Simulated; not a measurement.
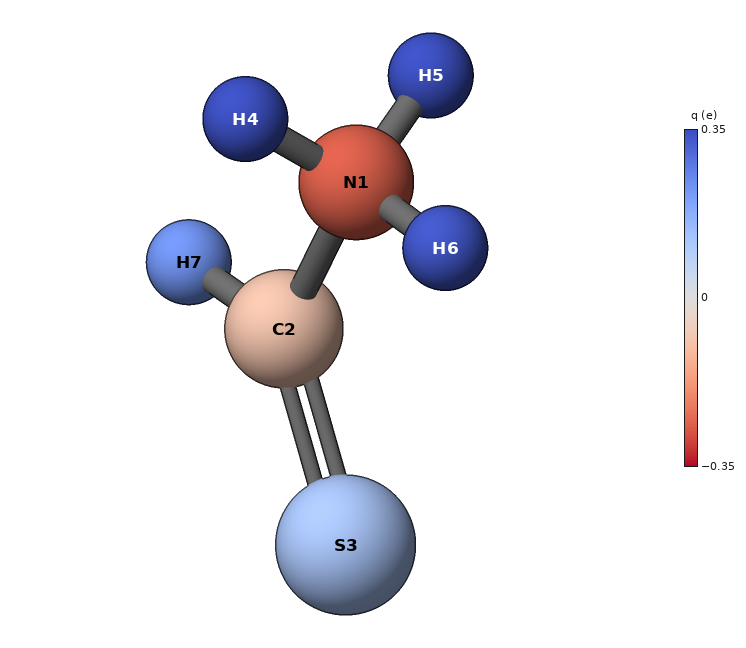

Atoms are coloured by their Mulliken charges. The species has charge +1 and is a spin singlet. The computed structure is the end point of a PBE0-D4/def2-TZVP optimisation. No frequency run is at hand to confirm it as a minimum. Properties computed with RKS PBE0-D4/def2-TZVP.

### Which atom carries the highest charge (most positive or least negative)?

H4, H5 (0.34 e).

### And the lowest?

N1 (−0.26 e).

List the Mulliken charges.

```tsv
atom	value (e)
N1	−0.26
C2	−0.08
S3	0.11
H4	0.34
H5	0.34
H6	0.33
H7	0.22
```

Mulliken values depend strongly on the basis set and can even reverse the polarity of a bond.

Time and hardware: the PBE0-D4/def2-TZVP relaxation behind this (7 atoms in its input) took 36 s of wall time on 2 threads of Arm Neoverse V1. The host was shared, so the time is rough. The program was a development build.
